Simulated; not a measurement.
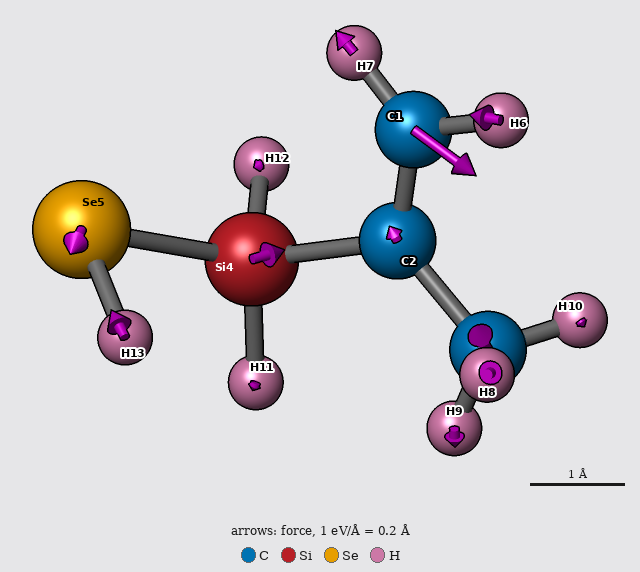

Starting geometry of C$_{3}$H$_{8}$SeSi with the computed forces as purple arrows. The picture is a ball-and-stick view, seen at a tilt.

The run was meant to prepare an end point of a later path (torsion) calculation, from a guessed geometry; whether the relaxed structure still is that end point isn't judged here.

The calculation used RHF/def2-SVP.

Input file:
```yaml
crystal:
  periodic: [false, false, false]
  atoms:
    - { symbol: C, position_ang: [-0.3765, 0.3608, 1.5601] }
    - { symbol: C, position_ang: [-0.3942, 0.1105, 0.2424] }
    - { symbol: C, position_ang: [-1.1799, 0.9601, -0.7545] }
    - { symbol: Si, position_ang: [0.6701, -1.3311, -0.3501] }
    - { symbol: Se, position_ang: [2.7961, -1.0354, 0.1553] }
    - { symbol: H, position_ang: [-0.9975, 1.27, 1.9101] }
    - { symbol: H, position_ang: [0.144, -0.1947, 2.2748] }
    - { symbol: H, position_ang: [-0.7417, 2.0228, -0.703] }
    - { symbol: H, position_ang: [-1.0101, 0.6005, -1.7349] }
    - { symbol: H, position_ang: [-2.2281, 0.942, -0.473] }
    - { symbol: H, position_ang: [0.4507, -1.4871, -1.7824] }
    - { symbol: H, position_ang: [0.1246, -2.5544, 0.327] }
    - { symbol: H, position_ang: [2.7629, 0.3012, -0.6569] }
basis:
  gaussian: { orbitals: def2-SVP }
hamiltonian:
  xc: hf
relax:
  f_tol: 0.015
  max_steps: 40
```

Command:
```bash
dft run input.yaml --threads 2 --pin off --max-ram 3072MiB --backend cpu --events-out ev --progress --plain --runs-dir out
```

What follows when this structure is relaxed?

It isn't relaxed: the largest force vector, on C1, is 4.38 eV/Å. The final displacements have little in common with the starting forces (cosine between the two patterns 0.08). After 28 accepted moves (30 points after the start) the energy has fallen by 0.705 eV. The largest force component goes from 3 to 0.012 eV/Å. The line search rejected the trial steps at points 7, 13 of the run, counted from 0. The atom that moves furthest after the best rigid fit is H13 (1.25 Å). By element the largest moves are H 1.25 Å, Se 0.93 Å, C 0.77 Å, Si 0.29 Å. Some distances before and after: Se5–H13 1.564 → 1.456 Å, Si4–Se5 2.205 → 2.310 Å, C1–H6 1.155 → 1.086 Å, C3–H8 1.151 → 1.092 Å. Among the angles between lasting bonds that change: Si4–Se5–H13 88.6° → 95.1°, C2–C1–H6 115.9° → 121.8°, Se5–Si4–H11 112.6° → 107.1°. Among other motions, groups turn about C2–Si4 by about 60°, C2–C3 by about 55°, Si4–Se5 by about 25°. The run took 69 s on 2 threads of Arm Neoverse V2, on a shared host, peak memory 0.34 GiB.
